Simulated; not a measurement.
# TaTc (Pm-3m): Grüneisen parameters

Does TaTc (Pm-3m) expand much on heating, by its phonons?

Main program and level: unnamed code; DFT PBEsol, scalar-relativistic, plane waves, PAW; PAW set dft+soft_1.

### Step 1. The starting structure

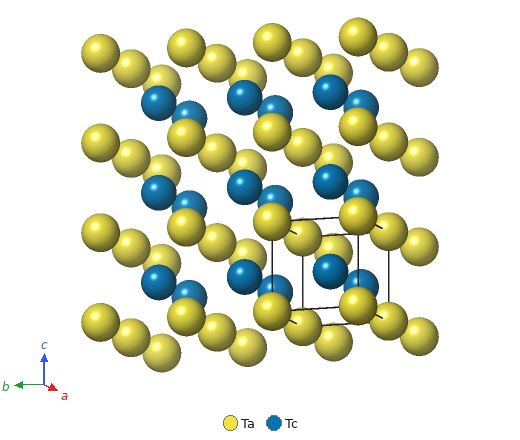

The starting structure, seen from a free direction (tantalum yellow, technetium blue). 2×3×3 cells are drawn. Some periodic images of atoms are drawn too.

### Step 2. Response at finite wavevector

The cell comes from relaxations at this level that are not shown. Stability and thermal properties need the whole zone. Linear response on a 4×4×4 q mesh gives force constants as far as a supercell of that size would.

The input, input.yaml:

```yaml
crystal:
  lattice:
    - [3.1521831826, 0.0, 0.0]
    - [0.0, 3.1521831826, 0.0]
    - [0.0, 0.0, 3.1521831826]
  atoms:
    - { symbol: Ta, position: [0.0, 0.0, 0.0] }
    - { symbol: Tc, position: [0.5, 0.5, 0.5] }
kpoints:
  mp_grid: { grid: [16, 16, 16] }
hamiltonian:
  xc: pbesol
  pseudopotentials: { kind: paw, paw: { Ta: "soft_1/Ta.paw" }, xc_functional: pbe }
scf:
  occupations: { method: methfessel_paxton, width: 0.2 }
output:
  eigenvalues: true
phonons:
  method: dfpt
  qmesh: [4, 4, 4]
  temperatures: { t_max: 1000, t_step: 50 }
  qpath:
    path:
      - [[0.0, 0.0, 0.0], [0.0, 0.5, 0.0], [0.5, 0.5, 0.0], [0.0, 0.0, 0.0], [0.5, 0.5, 0.5], [0.0, 0.5, 0.0]]
      - [[0.5, 0.5, 0.5], [0.5, 0.5, 0.0]]
    npoints: 10
```

Command:

```sh
> dft run input.yaml --threads 4 --pin off --max-ram 10240MiB --backend cpu --events-out ev --progress --plain --runs-dir out
```

Numbers of over 12 decimals in the logs are rounded to 6 here.

The program printed:

```text
Engine: dft, aarch64-unknown-linux-gnu
Pseudopotentials: kind: paw
Pseudopotential: Ta, paw, valence charge 13, recommended cutoff 420 eV (normal), soft_1/Ta.paw
Pseudopotential: Tc, paw, valence charge 15, recommended cutoff 500 eV (normal), Tc.paw
Functional definition: PBEsol
  exchange = pbesol_x
  correlation = pbesol_c
Crystal: 2 atoms, lattice volume = 31.321 Å³
Basis set: ecut = 500 eV, 799 PW (Γ), exchange–correlation on 48×48×48 points (8 copies of the dense FFT grid, shifted against one another)
Bands: 18, of which v1, the nominal top of the filled ones, is band 14 counted from 1 (13 counted from 0)
Symmetry: 48 space group operations
k-points: 165 of 4096
Non-local potential: Ta, projectors of the file, l = 0: 3, l = 1: 2, l = 2: 2, l = 3: 1
Non-local potential: Tc, projectors of the file, l = 0: 3, l = 1: 3, l = 2: 2, l = 3: 2
PAW form: soft (Blöchl's): semilocal exchange-correlation on the pseudo side does not see the compensation charge
PAW frozen core: Ta, regenerated for the run's functional, and the local potential with it (the file was generated under x = pbe(κ = 0.804, μ = 0.219515), c = pbe(β = 0.066725))
PAW frozen core: Tc, regenerated for the run's functional, and the local potential with it (the file was generated under x = pbe(κ = 0.804, μ = 0.219515), c = pbe(β = 0.066725))
PAW one-centre angular grid: Ta, 590 points (default); XC on 64 Gauss nodes
PAW one-centre angular grid: Tc, 590 points (default); XC on 64 Gauss nodes
Initial density: superposition of atomic densities (chi_scale 0.1, normalization cell, long waves kept (reshape's long-wave potential 0.00 eV rms))
Initial wavefunctions: pseudopotential atomic-orbital guess
Functional: x = pbesol(κ = 0.804, μ = 0.123457), c = pbesol(β = 0.046)
SCF iter   1: F=—  HF=-15146.446741 eV  |F-HF|=—  |Δ(HF+E_count)|=         —  Δρ=6.83e-2  dr2=1.03e0  ethr=3.10e-3  ⟨swp⟩=4.9  Hψ=12515  notcnv=0
preconditioner: auto → none  [metal: Δε(μ)=0.052 eV  Ē_g=5.519 eV  σ=0.200 eV  W_gap=0.22  n_scr=6 (ndim 8)  ℏωp=23.0 eV  f_vac=0.000  D(μ)=0.50/eV (n_scr^D=0)  sad-step TF]
SCF iter   2: F=—  HF=-15146.183271 eV  |F-HF|=—  |Δ(HF+E_count)|=   2.63e-1  S|Δr|=    0.00e0  Δρ=3.73e-2  dr2=3.14e-1  ethr=3.10e-3  ⟨swp⟩=2.0  Hψ=4926  notcnv=0  defer=1
SCF iter   3: F=—  HF=-15146.069449 eV  |F-HF|=—  |Δ(HF+E_count)|=   1.14e-1  S|Δr|=    0.00e0  Δρ=2.92e-3  dr2=1.05e-3  ethr=1.12e-3  ⟨swp⟩=2.9  Hψ=5788  notcnv=0  defer=1
SCF iter   4: F=—  HF=-15146.069475 eV  |F-HF|=—  |Δ(HF+E_count)|=   2.58e-5  S|Δr|=    0.00e0  Δρ=4.75e-4  dr2=4.99e-5  ethr=3.74e-6  ⟨swp⟩=2.0  Hψ=5007  notcnv=0  defer=1
SCF iter   5: F=—  HF=-15146.069469 eV  |F-HF|=—  |Δ(HF+E_count)|=   5.92e-6  S|Δr|=    0.00e0  Δρ=5.99e-5  dr2=7.14e-7  ethr=1.78e-7  ⟨swp⟩=2.1  Hψ=4614  notcnv=0  defer=1
SCF iter   6: F=—  HF=-15146.069473 eV  |F-HF|=—  |Δ(HF+E_count)|=   3.47e-6  S|Δr|=    0.00e0  Δρ=5.34e-6  dr2=9.18e-9  ethr=2.55e-9  ⟨swp⟩=2.8  Hψ=5336  notcnv=0  defer=1
SCF iter   7: F=—  HF=-15146.069473 eV  |F-HF|=—  |Δ(HF+E_count)|=  4.93e-10  S|Δr|=    0.00e0  Δρ=5.19e-7  dr2=5.25e-11  ethr=3.28e-11  ⟨swp⟩=2.4  Hψ=3966  notcnv=0  defer=1
SCF iter   8: F=-15146.069473 eV  HF=-15146.069473 eV  |F-HF|=1.82e-12  |Δ(HF+E_count)|=  1.09e-11  S|Δr|=    0.00e0  Δρ=4.45e-8  dr2=5.76e-13  ethr=1.00e-12  ⟨swp⟩=5.5  Hψ=12485  notcnv=0
SCF 1 converged in 8 iterations: F = -15146.069473 eV  dr2 = 5.76e-13
  greatest PAW one-centre occupation: 0.999 electrons in one spin orbital (limit 2), on the Ta atom at site 0 (counted from 0), in its partial waves of l = 0
Initial density: read from a saved state, or passed on in memory by an earlier SCF of this step, an earlier step, the calling program or the single point that the run made first
iter 1 solved again at ethr=4.46e-10 eV; its pass at ethr=3.10e-3 eV (dr2=1.25e-7 eV) is discarded
SCF iter   1: F=—  HF=-15146.069473 eV  |F-HF|=—  |Δ(HF+E_count)|=         —  Δρ=5.99e-8  dr2=7.25e-13  ethr=4.46e-10  ⟨swp⟩=4.0  Hψ=23967  notcnv=0
preconditioner: auto → none  [metal: Δε(μ)=0.085 eV  Ē_g=5.270 eV  σ=0.200 eV  W_gap=0.34  n_scr=6 (ndim 8)  ℏωp=23.0 eV  f_vac=0.000  D(μ)=0.56/eV (n_scr^D=0)]
SCF iter   2: F=-15146.069473 eV  HF=-15146.069473 eV  |F-HF|=3.64e-12  |Δ(HF+E_count)|=  8.49e-10  S|Δr|=    0.00e0  Δρ=2.43e-8  dr2=1.34e-13  ethr=1.00e-12  ⟨swp⟩=4.3  Hψ=9548  notcnv=0
SCF 2 converged in 2 iterations: F = -15146.069473 eV  dr2 = 1.34e-13
phonons: the bands overlap, so this run is a metal and interpolates without the dipole-dipole term. If the crystal is really an insulator or semiconductor, its LO-TO splitting is missing
NSCF: frozen V_eff on 165 k-points
NSCF: frozen V_eff on 405 k-points
DFPT response loops at q = (0, 0, 0) (fractional): preconditioner auto → Kerker (q_TF=auto, 2.678 Å⁻¹) (partly filled bands, converged f_vac=0.000); β = 1.00, the filter's whole step (`scf.mixing.beta` (0.50) is not read by the response loops under this deck's `scf.mixing.preconditioner`; to damp them name `kerker` or `kerker_dos`, under which they read `scf.mixing.beta`, and type it under 1.00, their step now; both keys bind the ground state too); Broyden in place of MSR1
NSCF: frozen V_eff on 2592 k-points
DFPT response loops at q = (0, 0, 0.25) (fractional): mixed as the last ones told, above
NSCF: frozen V_eff on 1458 k-points
DFPT response loops at q = (0, 0, -0.5) (fractional): mixed as the last ones told, above
NSCF: frozen V_eff on 4608 k-points
DFPT response loops at q = (0, 0.25, 0.25) (fractional): mixed as the last ones told, above
NSCF: frozen V_eff on 2592 k-points
DFPT response loops at q = (0, 0.25, -0.5) (fractional): mixed as the last ones told, above
NSCF: frozen V_eff on 1458 k-points
DFPT response loops at q = (0, -0.5, -0.5) (fractional): mixed as the last ones told, above
NSCF: frozen V_eff on 4352 k-points
DFPT response loops at q = (0.25, 0.25, 0.25) (fractional): mixed as the last ones told, above
NSCF: frozen V_eff on 4608 k-points
DFPT response loops at q = (0.25, 0.25, -0.5) (fractional): mixed as the last ones told, above
NSCF: frozen V_eff on 2592 k-points
DFPT response loops at q = (0.25, -0.5, -0.5) (fractional): mixed as the last ones told, above
NSCF: frozen V_eff on 810 k-points
DFPT response loops at q = (-0.5, -0.5, -0.5) (fractional): mixed as the last ones told, above
SCF converged after 8 iterations
Stability not checked: this state was not tested for a lower state beside it, because cold or Methfessel-Paxton smearing, or corrected tetrahedra, fill the levels in a way that the test cannot read (fill_not_monotonic; see scf.lower_state_search)
Free energy (F): -15146.069473 eV
Harris-Foulkes:  -15146.069473 eV  (|F-HF|=1.82e-12)
Internal energy: -15146.068792 eV  (E = F + TS)
E sigma→0 (E₀):  -15146.069303 eV
Entropy (-TS):   -0.000681 eV (-0.340 meV/atom)
Fermi energy:    21.329965 eV
--- Per-component energies (eV) ---
  E_band       = -147.196636
  E_kinetic    = 1017.359522
  E_local      = -1746.096584  (includes V_loc(G=0)·N_el)
  E_nonlocal   = 279.890210
  E_hartree    = 528.616153
  E_xc         = -557.572115
  E_vxc        = -528.634641  (∫ρ·V_xc dr)
  E_paw        = -11400.994161  (= ΣΔE_a)
  E_vpaw       = -226.947471  (= ΣTr[D̂ρ^β])
  E_aug_tail   = 0.000033  (compensation charges beyond the density's cutoff)
  E_ewald      = -3267.712407
  E_core_change = 0.440557  (= ΣΔE_core)
  E_smearing   = -0.000681  (= −TS)
  E_closure    = -0.000000  (closes the sum)
  Σ components = -15146.069473   (vs F -15146.069473, Δ=0.00e0)
--- Band table (eV; the first three rows and the last of 165) ---
  k-point 0: bands = [... 10 lower, 15.8552, 20.0083, 20.0083, 20.0083, 23.4244, 23.4244, 26.5141, 26.5141]
  k-point 1: bands = [... 10 lower, 15.9309, 19.9989, 19.9989, 20.0434, 23.2982, 23.4677, 26.1444, 26.1444]
  k-point 2: bands = [... 10 lower, 16.1484, 19.9758, 19.9758, 20.1473, 22.9405, 23.5909, 25.3561, 25.3561]
  k-point 164: bands = [... 10 lower, 18.4460, 18.9996, 18.9996, 18.9996, 22.6921, 22.6921, 26.2993, 26.2993]
--- Phonons (Γ-DFPT): 2 representative perturbations + reference (Σ response iterations 6) ---
  ASR residual: 2.288e-5 → 0.000e0 eV/Å²; symmetrization residual: 4.527e-6 eV/Å²
  ASR residual per site (eV/Å²): 1.87e-5 2.29e-5
  Γ frequencies (cm⁻¹): 0.00 0.00 0.00 191.93 191.93 191.93
--- Phonons (arbitrary-q DFPT): 10 irreducible q on the 4×4×4 mesh ---
  q = [0.0000, 0.0000, 0.0000] (star 1, of the zone-centre solve; hermiticity 1.05e-6, symmetrization 7.26e-13): -0.00 -0.00 0.00 191.93 191.93 191.93
  q = [0.0000, 0.0000, 0.2500] (star 6, 4 solved perturbations in 4032 linear systems a pass and spin channel, the states on 1296 of 4096 k-point pairs; hermiticity 1.21e-6, symmetrization 9.30e-14): 70.70 70.70 143.12 190.34 190.34 237.53
  q = [0.0000, 0.0000, -0.5000] (star 3, 4 solved perturbations in 2268 linear systems a pass and spin channel, the states on 729 of 4096 k-point pairs; hermiticity 1.57e-7, symmetrization 7.75e-8): 107.14 107.14 185.56 185.56 216.00 250.47
  q = [0.0000, 0.2500, 0.2500] (star 12, 4 solved perturbations in 7056 linear systems a pass and spin channel, the states on 2304 of 4096 k-point pairs; hermiticity 1.17e-6, symmetrization 4.09e-14): 94.83 114.83 162.10 185.29 223.87 228.78
  q = [0.0000, 0.2500, -0.5000] (star 12, 6 solved perturbations on 1296 of 4096 k-point pairs; hermiticity 5.62e-7, symmetrization 2.73e-8): 116.38 136.55 185.65 188.68 226.08 250.81
  q = [0.0000, -0.5000, -0.5000] (star 3, 4 solved perturbations in 2268 linear systems a pass and spin channel, the states on 729 of 4096 k-point pairs; hermiticity 4.94e-7, symmetrization 1.39e-11): 120.36 161.53 161.53 185.16 253.96 253.96
  q = [0.2500, 0.2500, 0.2500] (star 8, 2 solved perturbations on 2176 of 4096 k-point pairs; hermiticity 6.89e-7, symmetrization 7.80e-14): 130.62 130.62 163.80 224.56 224.56 231.26
  q = [0.2500, 0.2500, -0.5000] (star 12, 4 solved perturbations in 7056 linear systems a pass and spin channel, the states on 2304 of 4096 k-point pairs; hermiticity 3.22e-7, symmetrization 4.04e-8): 141.03 142.27 176.55 225.36 227.80 245.41
  q = [0.2500, -0.5000, -0.5000] (star 6, 4 solved perturbations in 4032 linear systems a pass and spin channel, the states on 1296 of 4096 k-point pairs; hermiticity 5.79e-7, symmetrization 1.24e-8): 147.85 165.23 165.23 234.30 249.77 249.77
  q = [-0.5000, -0.5000, -0.5000] (star 1, 2 solved perturbations on 405 of 4096 k-point pairs; hermiticity 5.83e-10, symmetrization 2.92e-10): 164.41 164.41 164.41 249.01 249.01 249.01
  sum rule: each row above includes the acoustic sum rule's correction from the zone centre's row sums; it moved no ω² by more than (0.25 cm⁻¹)²
  mesh force constants: q→R imaginary residual 1.16e-18; ASR residual 2.288e-5 → 0.000e0 eV/Å²; symmetrization residual 7.105e-15 eV/Å²
  interpolated dispersion: 62 rows × 6 modes
  density of states and harmonic sums: on the 20×20×20 q-mesh, interpolated from the force constants of a 4×4×4 supercell (no non-analytic term)
  largest difference from the sums on the solved wave vectors: F 1.15e-2 eV, S 1.55e-5 and C_V 4.01e-6 eV/K
  zero-point energy: 0.067117 eV/cell   skipped modes (ω ≤ 0): 3   left out of the sums: 6.25e-5 of the cell's modes: C_V's classical limit lies that fraction below 3 k_B per atom; for a crystal, a wire or a layer, F and S can be off by more, and a phonons.interpolated_qmesh denser along its periods is the remedy for the sampling
```

Elapsed: 10 min, on 4 threads of Arm Neoverse V1, shared host; peak memory 3.7 GiB; 40 min of CPU time.

Numbers from this step:

```
volume per atom                                         : 15.66 Å³
gap on the k-mesh                                       : 0 eV
sum-rule residual before enforcement                    : 2.29e-5 eV/Å²
lowest frequency on the path                            : 0 cm⁻¹
point group                                             : m-3m
highest frequency on the path or at a solved wavevector : 254 cm⁻¹
mean frequency                                          : 180.5 cm⁻¹
Debye temperature (second moment)                       : 348 K
logarithmic mean frequency                              : 171.7 cm⁻¹
highest optical mode at the zone centre (no LO-TO term) : 191.9 cm⁻¹
lowest optical zone-centre mode                         : 191.9 cm⁻¹
lowest mode on the q mesh (acoustic modes at Γ apart)   : 70.7 cm⁻¹
zero-point energy per atom                              : 33.56 meV
heat capacity at 300 K                                  : 23.34 J/(mol atoms K)
vibrational entropy at 300 K                            : 30.61 J/(mol atoms K)
```

Frequencies (cm⁻¹) solved at each irreducible wavevector; negative means imaginary. Frequencies by wavevector, by row:

```csv
q in reciprocal lattice units,star,mode 1,mode 2,mode 3,mode 4,mode 5,mode 6
0 0 0,1,0,0,0,191.9,191.9,191.9
0 0 0.25,6,70.7,70.7,143.1,190.3,190.3,237.5
0 0 -0.5,3,107.1,107.1,185.6,185.6,216,250.5
0 0.25 0.25,12,94.8,114.8,162.1,185.3,223.9,228.8
0 0.25 -0.5,12,116.4,136.6,185.7,188.7,226.1,250.8
0 -0.5 -0.5,3,120.4,161.5,161.5,185.2,254,254
0.25 0.25 0.25,8,130.6,130.6,163.8,224.6,224.6,231.3
0.25 0.25 -0.5,12,141,142.3,176.6,225.4,227.8,245.4
0.25 -0.5 -0.5,6,147.8,165.2,165.2,234.3,249.8,249.8
-0.5 -0.5 -0.5,1,164.4,164.4,164.4,249,249,249
```

Symmetry leaves 10 wavevectors to solve. The lowest mode among them, the acoustic zeros apart, lies at q = (0, 0, 0.25) and is real, 70.7 cm⁻¹.

### Step 3. Relaxing at another volume, volume ratio 0.97

The volume is scaled by 0.97 and held; symmetry leaves nothing to relax, so this is a single point. The modes can then be followed against volume.

input.yaml, the sections that differ from step 2:

```yaml
crystal:
  lattice:
    - [3.1203407713, 0.0, 0.0]
    - [0.0, 3.1203407713, 0.0]
    - [0.0, 0.0, 3.1203407713]
  atoms:
    - { symbol: Ta, position: [0.0, 0.0, 0.0] }
    - { symbol: Tc, position: [0.5, 0.5, 0.5] }
output:
  forces: true
  stress: true
  eigenvalues: true
# kpoints, hamiltonian, scf: as in step 2
# phonons: removed
```

The program printed:

```text
[...]
Crystal: 2 atoms, lattice volume = 30.381 Å³
Basis set: ecut = 500 eV, 751 PW (Γ), exchange–correlation on 48×48×48 points (8 copies of the dense FFT grid, shifted against one another)
Bands: 18, of which v1, the nominal top of the filled ones, is band 14 counted from 1 (13 counted from 0)
Symmetry: 48 space group operations
[...]
k-points: 165 of 4096
[...]
--- Band table (eV; the first three rows and the last of 165) ---
  k-point 0: bands = [... 10 lower, 16.3735, 20.7060, 20.7060, 20.7060, 24.2470, 24.2470, 27.4816, 27.4816]
  k-point 1: bands = [... 10 lower, 16.4538, 20.6962, 20.6962, 20.7424, 24.1129, 24.2928, 27.0920, 27.0920]
  k-point 2: bands = [... 10 lower, 16.6848, 20.6725, 20.6725, 20.8502, 23.7339, 24.4238, 26.2668, 26.2668]
  k-point 164: bands = [... 10 lower, 19.1369, 19.6891, 19.6891, 19.6891, 23.5158, 23.5158, 27.2494, 27.2494]
[key lines of the parts left out:]
SCF converged after 6 iterations
Free energy (F): -15146.043890 eV
Fermi energy:    22.107731 eV
P = ⅓ Tr σ = 8.9573 GPa (89.573 kbar)
```

Run time: 1.6 s. Hardware: 4 threads; peak memory 0.4 GiB; 5.6 s of CPU time.

Numbers from this step:

- pressure: 8.957 GPa
- volume per atom: 15.19 Å³

The run ends at a pressure of 8.96 GPa.

### Step 4. Phonons at the other volume, volume ratio 0.97

The phonons are repeated at this volume on the same k and q meshes.

input.yaml: that of step 3 with these lines changed.

```diff
@@ -16,4 +16,11 @@
 output:
-  forces: true
-  stress: true
   eigenvalues: true
+phonons:
+  method: dfpt
+  qmesh: [4, 4, 4]
+  temperatures: { t_max: 1000, t_step: 50 }
+  qpath:
+    path:
+      - [[0.0, 0.0, 0.0], [0.0, 0.5, 0.0], [0.5, 0.5, 0.0], [0.0, 0.0, 0.0], [0.5, 0.5, 0.5], [0.0, 0.5, 0.0]]
+      - [[0.5, 0.5, 0.5], [0.5, 0.5, 0.0]]
+    npoints: 10
```

The program printed:

```text
[...]
Crystal: 2 atoms, lattice volume = 30.381 Å³
Basis set: ecut = 500 eV, 751 PW (Γ), exchange–correlation on 48×48×48 points (8 copies of the dense FFT grid, shifted against one another)
Bands: 18, of which v1, the nominal top of the filled ones, is band 14 counted from 1 (13 counted from 0)
Symmetry: 48 space group operations
k-points: 165 of 4096
[...]
SCF iter   1: F=—  HF=-15146.407225 eV  |F-HF|=—  |Δ(HF+E_count)|=         —  Δρ=6.88e-2  dr2=9.95e-1  ethr=3.10e-3  ⟨swp⟩=5.0  Hψ=12487  notcnv=0
[...]
SCF iter   8: F=-15146.043890 eV  HF=-15146.043890 eV  |F-HF|=3.64e-12  |Δ(HF+E_count)|=  1.27e-11  S|Δr|=    0.00e0  Δρ=3.71e-8  dr2=3.33e-13  ethr=1.00e-12  ⟨swp⟩=5.3  Hψ=11932  notcnv=0
SCF 1 converged in 8 iterations: F = -15146.043890 eV  dr2 = 3.33e-13
[...]
SCF iter   1: F=—  HF=-15146.043889 eV  |F-HF|=—  |Δ(HF+E_count)|=         —  Δρ=4.69e-8  dr2=2.42e-13  ethr=5.15e-10  ⟨swp⟩=4.1  Hψ=23622  notcnv=0
eigensolver tolerance schedule: the retry pair's looser diagonalisation over-reported the residual by 595259.67 of it (diagonalisation noise at 0.11 of the residual, at the tolerance the schedule requests for it); recorded, not acted on — ethr = c·dr2/N_el stays at c = 1.0e-1
[...]
SCF iter   2: F=-15146.043890 eV  HF=-15146.043890 eV  |F-HF|=1.82e-12  |Δ(HF+E_count)|=   5.95e-7  S|Δr|=    0.00e0  Δρ=2.87e-8  dr2=2.66e-13  ethr=1.00e-12  ⟨swp⟩=4.6  Hψ=9685  notcnv=0
SCF 2 converged in 2 iterations: F = -15146.043890 eV  dr2 = 2.66e-13
[...]
NSCF: frozen V_eff on 165 k-points
[...]
SCF converged after 8 iterations
[...]
Free energy (F): -15146.043890 eV
[...]
Internal energy: -15146.043407 eV  (E = F + TS)
E sigma→0 (E₀):  -15146.043769 eV
Entropy (-TS):   -0.000483 eV (-0.241 meV/atom)
Fermi energy:    22.107738 eV
[...]
--- Band table (eV; the first three rows and the last of 165) ---
  k-point 0: bands = [... 10 lower, 16.3735, 20.7060, 20.7060, 20.7060, 24.2470, 24.2470, 27.4816, 27.4816]
  k-point 1: bands = [... 10 lower, 16.4538, 20.6963, 20.6963, 20.7424, 24.1129, 24.2928, 27.0920, 27.0920]
  k-point 2: bands = [... 10 lower, 16.6848, 20.6725, 20.6725, 20.8502, 23.7339, 24.4238, 26.2668, 26.2668]
  k-point 164: bands = [... 10 lower, 19.1369, 19.6891, 19.6891, 19.6891, 23.5158, 23.5158, 27.2493, 27.2493]
[...]
ASR residual: 6.592e-6 → 0.000e0 eV/Å²; symmetrization residual: 6.615e-6 eV/Å²
  ASR residual per site (eV/Å²): 2.61e-6 6.59e-6
  Γ frequencies (cm⁻¹): 0.00 0.00 0.00 205.22 205.22 205.22
--- Phonons (arbitrary-q DFPT): 10 irreducible q on the 4×4×4 mesh ---
[...]
interpolated dispersion: 62 rows × 6 modes
[...]
```

It took 10 min on 4 threads; peak memory 3.7 GiB; 39 min of CPU time.

Numbers from this step:

```yaml
sum_rule_residual_before_enforcement: 6.59e-6 eV/Å²
highest_frequency_on_the_path_or_at_a_solved_wavevector: 269.2 cm⁻¹
mean_frequency: 189.7 cm⁻¹
debye_temperature_second_moment: 367 K
logarithmic_mean_frequency: 180.3 cm⁻¹
highest_optical_mode_at_the_zone_centre_no_lo_to_term: 205.2 cm⁻¹
lowest_optical_zone_centre_mode: 205.2 cm⁻¹
lowest_mode_on_the_q_mesh_acoustic_modes_at_gamma_apart: 74.25 cm⁻¹
zero_point_energy_per_atom: 35.28 meV
heat_capacity_at_300_k: 23.18 J/(mol atoms K)
vibrational_entropy_at_300_k: 29.47 J/(mol atoms K)
```

Frequencies (cm⁻¹) solved at each irreducible wavevector; negative means imaginary. Frequencies by wavevector, by row:

```csv
q in reciprocal lattice units,star,mode 1,mode 2,mode 3,mode 4,mode 5,mode 6
0 0 0,1,0,0,0,205.2,205.2,205.2
0 0 0.25,6,74.2,74.2,149.1,203.1,203.1,248.3
0 0 -0.5,3,113.7,113.7,195.4,195.4,224.4,261
0 0.25 0.25,12,99.9,118.2,169.8,197.1,237,239.3
0 0.25 -0.5,12,123.5,142.4,191.5,199,240.1,263.9
0 -0.5 -0.5,3,128.1,167.5,167.5,195.6,269.2,269.2
0.25 0.25 0.25,8,135.7,135.7,171.7,238.3,238.3,241.2
0.25 0.25 -0.5,12,147.2,149.6,183.3,238.6,239.6,258.9
0.25 -0.5 -0.5,6,155.9,172.6,172.6,245.8,263.7,263.7
-0.5 -0.5 -0.5,1,173.7,173.7,173.7,261.4,261.4,261.4
```

The highest optical mode at the zone centre (no LO-TO term) is 205.2 cm⁻¹, +13.3 cm⁻¹ against the base run.

(Continued in part 2 of 2.)

[Logs are printed without paths, hosts, clocks, repeated set-up lines and the standing remarks that a program may print on its own settings, such as how far it seeks lower states.]

[Hosts, paths, dates, database ids (printed as entryN), source tags and the programs' standing remarks are cut or masked in the printed files.]
